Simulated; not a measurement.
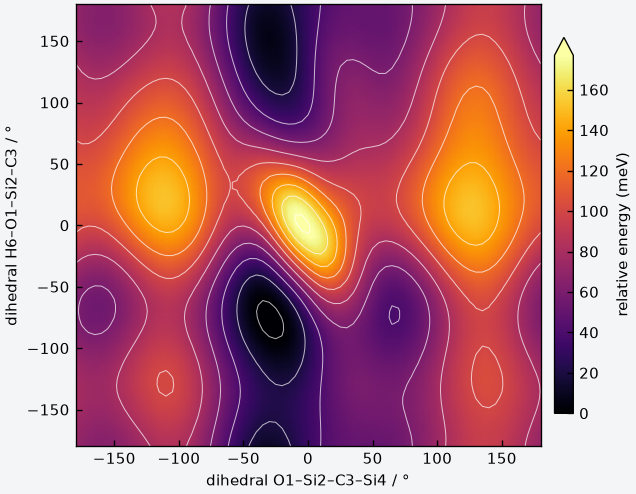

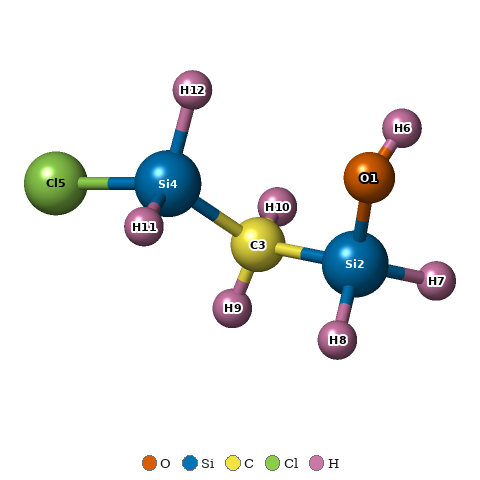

Energy landscape of CH₇ClOSi₂, SMILES O[SiH2]C[SiH2]Cl. Coordinates scanned: (1) dihedral O1–Si2–C3–Si4; (2) dihedral H6–O1–Si2–C3. Nothing is relaxed (all other coordinates rigid). The scan uses a 15 × 15 grid. Points are written as (first, second). Energies: meV, counted from the lowest grid point. Level of theory: RKS PBE0-D4/def2-SVP.

The picture shows a smooth colour map with a few white contour lines, one colour for all values above the top of the scale. Between grid points the surface is interpolated. The second picture is the structure at the lowest point.

Summarise what can be read from the map.

The lowest grid point is at (−36°, −84°). The bottom of the well lies between grid points, at about (−30°, −75°), about 4.1 meV lower on the interpolated surface. There are further wells near (−36°, 156°) (8 meV above the lowest at that grid point); (60°, −84°) (42 meV above the lowest at that grid point); (−156°, −60°) (57 meV above the lowest at that grid point). The highest grid point, (−12°, 12°), lies 177 meV above the lowest. On the interpolated surface the easiest way out of the lowest well to the well at about (−30°, 150°) passes a barrier of about 27 meV, counted from the interpolated bottom of the well. Round the minimum the valley is somewhat tilted: raising dihedral O1–Si2–C3–Si4 shifts the best value of dihedral H6–O1–Si2–C3 downwards (coupling k₁₂/√(k₁₁k₂₂) about 0.4).

The input of one point:

```yaml
crystal:
  periodic: [false, false, false]
  atoms:
    - { symbol: O, position_ang: [-0.456644, 1.53628, 1.349479] }
    - { symbol: Si, position_ang: [0.944814, 0.724364, 0.930967] }
    - { symbol: C, position_ang: [0.57763, -0.535783, -0.41493] }
    - { symbol: Si, position_ang: [-1.102874, -1.326312, -0.197519] }
    - { symbol: Cl, position_ang: [-1.296463, -2.918063, -1.522105] }
    - { symbol: H, position_ang: [-0.714974, 2.289331, 0.810987] }
    - { symbol: H, position_ang: [2.003278, 1.679794, 0.475246] }
    - { symbol: H, position_ang: [1.382758, 0.027637, 2.17016] }
    - { symbol: H, position_ang: [1.348489, -1.32559, -0.396454] }
    - { symbol: H, position_ang: [0.616806, -0.070038, -1.414251] }
    - { symbol: H, position_ang: [-1.273184, -1.869187, 1.177952] }
    - { symbol: H, position_ang: [-2.193493, -0.36319, -0.514337] }
basis:
  gaussian: { orbitals: def2-SVP }
hamiltonian:
  xc: pbe0
  dispersion: d4
output:
  forces: true
```

Each point was launched as `dft run input.yaml --threads 1 --pin off --max-ram 2560MiB --backend cpu --events-out ev --progress --plain --runs-dir out`. Time for the 225 points that were run: 45 min on 1 thread of Arm Neoverse N1 (shared host).
